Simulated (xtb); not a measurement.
# C2H10AsSi2 (SMILES CC[SiH][AsH][SiH3]) at GFN1-xTB

What is the vertical ionisation energy of C2H10AsSi2 at GFN1-xTB? 

The results are computed with xtb 6.7.1.

13 further runs of the same task are left out: 13 set aside as unsound or not needed.

## 1. The structure to begin with

C2H10AsSi2: 15 atoms, total charge 0, spin state doublet. As SMILES, `CC[SiH][AsH][SiH3]`. Geometry: a GFN2-xTB relaxation, a rough one for these elements and not checked as a minimum. This is one conformer, not always the lowest.

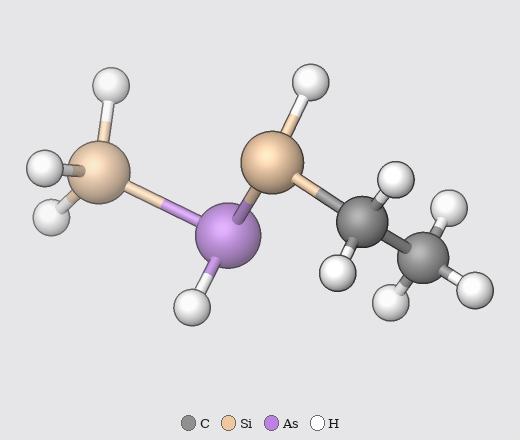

Viewed from a chosen angle; carbon grey, silicon light orange, arsenic purple, hydrogen white.

## 2. Energy and gradient at GFN1-xTB

Contents of coord:

```
$coord
      2.193707469033     -1.812133969949      3.791640982755  c
      3.362200720934      0.138687000286      2.028337535867  c
      1.568170327259      0.236744888893     -1.133627804902  si
     -2.804655925125     -0.105106567052     -0.453704345261  as
     -4.234706169935      1.389553413960     -4.298182070461  si
      3.221340535605     -1.913158728571      5.573274773053  h
      2.216270798961     -3.680770751024      2.927866068450  h
      0.232587491419     -1.316458807459      4.210215319360  h
      5.343011644767     -0.325505324967      1.702133012234  h
      3.325313266981      1.984193533596      2.948520774992  h
      2.366787484788     -2.096877902407     -2.492114121373  h
     -2.972879344739      2.448499242416      0.803341472840  h
     -3.118388256335      3.789070955226     -5.134782723094  h
     -3.712990581448     -0.492746086996     -6.269733336283  h
     -6.985731667643      1.756009104047     -4.203166640915  h
$end
```

Launch:

```
$ xtb coord -u 1 --grad --gfn1 > out.txt 2> xtb.err
```

What it wrote:

```text
* xtb version 6.7.1
   ID    Z sym.   atoms
    1    6 c      1, 2
    2   14 si     3, 5
    3   33 as     4
    4    1 h      6-15

           -------------------------------------------------
          |                Calculation Setup                |
           -------------------------------------------------

          program call               : xtb coord -u 1 --grad --gfn1
          coordinate file            : coord
          omp threads                :                     1

########################################################################
[WARNING] Please study the warnings concerning your input carefully
-1- prog_main_parseArguments: The use of '--gfn1' is discouraged, please use '--gfn 1' next time
########################################################################

           -------------------------------------------------
          |                 G F N 1 - x T B                 |
           -------------------------------------------------

      * Hamiltonian:
        H0-scaling (s, p, d)           1.850000    2.250000    2.000000
        zeta-weighting                 0.000000
      * Dispersion:
        s8                             2.400000
        a1                             0.630000
        a2                             5.000000
        s9                             0.000000
      * Repulsion:
        kExp                           1.500000
        rExp                           1.000000
      * Coulomb:
        alpha                          2.000000
        third order                    atomic
        anisotropic                    false
      * Halogen bond correction:
        rad-scale                      1.300000
        damping                        0.440000

          ...................................................
          :                      SETUP                      :
          :.................................................:
          :  # basis functions                  58          :
          :  # atomic orbitals                  55          :
          :  # shells                           33          :
          :  # electrons                        31          :
          :  # halogen bonds                     0          :
          :  max. iterations                   250          :
          :  Hamiltonian                  GFN1-xTB          :
          :  restarted?                      false          :
          :  GBSA solvation                  false          :
          :  PC potential                    false          :
          :  electronic temp.          300.0000000     K    :
          :  accuracy                    1.0000000          :
          :  -> integral cutoff          0.2500000E+02      :
          :  -> integral neglect         0.1000000E-07      :
          :  -> SCF convergence          0.1000000E-05 Eh   :
          :  -> wf. convergence          0.2000000E-04 e    :
          :  Broyden damping             0.4000000          :
          :  net charge                          0          :
          :  unpaired electrons                  1          :
          ...................................................

 iter      E             dE          RMSdq      gap      omega  full diag
   1    -15.5539317 -0.155539E+02  0.637E+00    2.63       0.0  T
   2    -15.0556310  0.498301E+00  0.573E+00    1.82       1.0  T
   3    -14.9953049  0.603262E-01  0.457E+00    2.24       1.0  T
   4    -15.7709795 -0.775675E+00  0.599E-01    2.65       1.0  T
   5    -15.7783509 -0.737142E-02  0.452E-01    2.76       1.0  T
   6    -15.7825838 -0.423290E-02  0.145E-01    2.72       1.0  T
   7    -15.7826862 -0.102358E-03  0.322E-02    2.74       1.0  T
   8    -15.7827091 -0.229191E-04  0.767E-03    2.74       3.4  T
   9    -15.7827106 -0.153038E-05  0.251E-03    2.74      10.3  T
  10    -15.7827108 -0.152878E-06  0.588E-04    2.74      43.9  T
  11    -15.7827108 -0.117080E-07  0.912E-05    2.74     283.2  T
  12    -15.7827108 -0.165047E-09  0.162E-05    2.74    1593.1  T

   *** convergence criteria satisfied after 12 iterations ***

         #    Occupation            Energy/Eh            Energy/eV
      -------------------------------------------------------------
         1        2.0000           -0.7156489             -19.4738
       ...           ...                  ...                  ...
        10        2.0000           -0.4801869             -13.0665
        11        2.0000           -0.4707395             -12.8095
        12        2.0000           -0.4642857             -12.6339
        13        2.0000           -0.4395660             -11.9612
        14        2.0000           -0.4136110             -11.2549
        15        2.0000           -0.4041324             -10.9970
        16        1.0000           -0.3235426              -8.8040 (HOMO)
        17                         -0.2227106              -6.0603 (LUMO)
        18                         -0.2114644              -5.7542
        19                         -0.1961090              -5.3364
        20                         -0.1900361              -5.1711
        21                         -0.1714984              -4.6667
       ...                                ...                  ...
        55                          1.5465782              42.0845
      -------------------------------------------------------------
                  HL-Gap            0.1008320 Eh            2.7438 eV
             Fermi-level           -0.3184820 Eh           -8.6663 eV

 SCC (total)                   0 d,  0 h,  0 min,  0.026 sec
 SCC setup                      ...        0 min,  0.000 sec (  0.444%)
 Dispersion                     ...        0 min,  0.000 sec (  0.211%)
 classical contributions        ...        0 min,  0.000 sec (  0.103%)
 integral evaluation            ...        0 min,  0.006 sec ( 22.650%)
 iterations                     ...        0 min,  0.008 sec ( 31.013%)
 molecular gradient             ...        0 min,  0.012 sec ( 44.495%)
 printout                       ...        0 min,  0.000 sec (  1.038%)

         :::::::::::::::::::::::::::::::::::::::::::::::::::::
         ::                     SUMMARY                     ::
         :::::::::::::::::::::::::::::::::::::::::::::::::::::
         :: total energy             -15.633950372500 Eh    ::
         :: gradient norm              0.023971038208 Eh/a0 ::
         :: HOMO-LUMO gap              2.743778246835 eV    ::
         ::.................................................::
         :: SCC energy               -15.782710801120 Eh    ::
         :: -> electrostatic           0.005645050232 Eh    ::
         :: repulsion energy           0.155498259769 Eh    ::
         :: dispersion energy         -0.006737831149 Eh    ::
         :: halogen bond corr.         0.000000000000 Eh    ::
         :: add. restraining           0.000000000000 Eh    ::
         :: total charge              -0.000000000000 e     ::
         :::::::::::::::::::::::::::::::::::::::::::::::::::::

           -------------------------------------------------
          |                Property Printout                |
           -------------------------------------------------

    * Orbital Energies and Occupations

         #    Occupation            Energy/Eh            Energy/eV
      -------------------------------------------------------------
         1        2.0000           -0.7156489             -19.4738
       ...           ...                  ...                  ...
         4        2.0000           -0.6096767             -16.5901
         5        2.0000           -0.5768233             -15.6962
         6        2.0000           -0.5435248             -14.7901
         7        2.0000           -0.5224127             -14.2156
         8        2.0000           -0.4944365             -13.4543
         9        2.0000           -0.4819520             -13.1146
        10        2.0000           -0.4801869             -13.0665
        11        2.0000           -0.4707395             -12.8095
        12        2.0000           -0.4642857             -12.6339
        13        2.0000           -0.4395660             -11.9612
        14        2.0000           -0.4136110             -11.2549
        15        2.0000           -0.4041324             -10.9970
        16        1.0000           -0.3235426              -8.8040 (HOMO)
        17                         -0.2227106              -6.0603 (LUMO)
        18                         -0.2114644              -5.7542
        19                         -0.1961090              -5.3364
        20                         -0.1900361              -5.1711
        21                         -0.1714984              -4.6667
        22                         -0.1533090              -4.1717
        23                         -0.1394103              -3.7935
        24                         -0.1305176              -3.5516
        25                         -0.1151445              -3.1332
        26                         -0.0918172              -2.4985
        27                         -0.0884978              -2.4081
       ...                                ...                  ...
        55                          1.5465782              42.0845
      -------------------------------------------------------------
                  HL-Gap            0.1008320 Eh            2.7438 eV
             Fermi-level           -0.3184820 Eh           -8.6663 eV

  Mulliken/CM5 charges         n(s)   n(p)   n(d)
     1c    -0.06136 -0.20825   1.004  3.058  0.000
     2c    -0.13922 -0.21378   1.033  3.107  0.000
     3si    0.12475 -0.03298   1.473  1.940  0.462
     4as    0.04424  0.03002   1.770  3.098  0.088
     5si    0.18096 -0.09790   1.319  1.977  0.523
     6h     0.02618  0.07758   0.974  0.000  0.000
     7h     0.02707  0.08037   0.973  0.000  0.000
     8h     0.01961  0.07362   0.980  0.000  0.000
     9h     0.04392  0.10138   0.956  0.000  0.000
    10h     0.03560  0.09296   0.964  0.000  0.000
    11h    -0.07809  0.00272   1.078  0.000  0.000
    12h     0.00126  0.06739   0.999  0.000  0.000
    13h    -0.07463  0.00930   1.075  0.000  0.000
    14h    -0.07484  0.00929   1.075  0.000  0.000
    15h    -0.07546  0.00829   1.075  0.000  0.000

Wiberg/Mayer (AO) data.
largest (>0.10) Wiberg bond orders for each atom

 ---------------------------------------------------------------------------
     #   Z sym  total        # sym  WBO       # sym  WBO       # sym  WBO
 ---------------------------------------------------------------------------
     1   6 c    3.995 --     2 c    0.985     7 h    0.983     8 h    0.981
                             6 h    0.981
     2   6 c    3.959 --     3 si   1.025     1 c    0.985    10 h    0.942
                             9 h    0.937
     3  14 si   3.568 --     4 as   1.185     2 c    1.025    11 h    0.932
                             5 si   0.168
     4  33 as   3.331 --     3 si   1.185     5 si   1.108    12 h    0.883
     5  14 si   4.153 --     4 as   1.108    14 h    0.933    15 h    0.932
                            13 h    0.928     3 si   0.168
     6   1 h    1.008 --     1 c    0.981
     7   1 h    1.006 --     1 c    0.983
     8   1 h    1.013 --     1 c    0.981
     9   1 h    1.004 --     2 c    0.937
    10   1 h    1.010 --     2 c    0.942
    11   1 h    1.000 --     3 si   0.932
    12   1 h    1.003 --     4 as   0.883
    13   1 h    0.989 --     5 si   0.928
    14   1 h    0.988 --     5 si   0.933
    15   1 h    0.988 --     5 si   0.932
 ---------------------------------------------------------------------------

Topologies differ in total number of bonds
Writing topology from bond orders to xtbtopo.mol

 dipole moment from electron density (au)
     X       Y       Z
   0.1700   0.0530   0.5927  total (Debye):    1.573

           -------------------------------------------------
          | TOTAL ENERGY              -15.633950372500 Eh   |
          | GRADIENT NORM               0.023971038208 Eh/α |
          | HOMO-LUMO GAP               2.743778246835 eV   |
           -------------------------------------------------

------------------------------------------------------------------------
------------------------------------------------------------------------
 total:
 * wall-time:     0 d,  0 h,  0 min,  0.037 sec
 *  cpu-time:     0 d,  0 h,  0 min,  0.037 sec
 * ratio c/w:     1.000 speedup
 SCF:
 * wall-time:     0 d,  0 h,  0 min,  0.026 sec
 *  cpu-time:     0 d,  0 h,  0 min,  0.026 sec
 * ratio c/w:     1.000 speedup
```

Standard error:

```text
normal termination of xtb
```

It took 0.058 s on 1 thread of Intel Xeon Platinum 8259CL at 2.50GHz (Skylake/Cascade Lake), shared host.

[end of part 1 of 2]
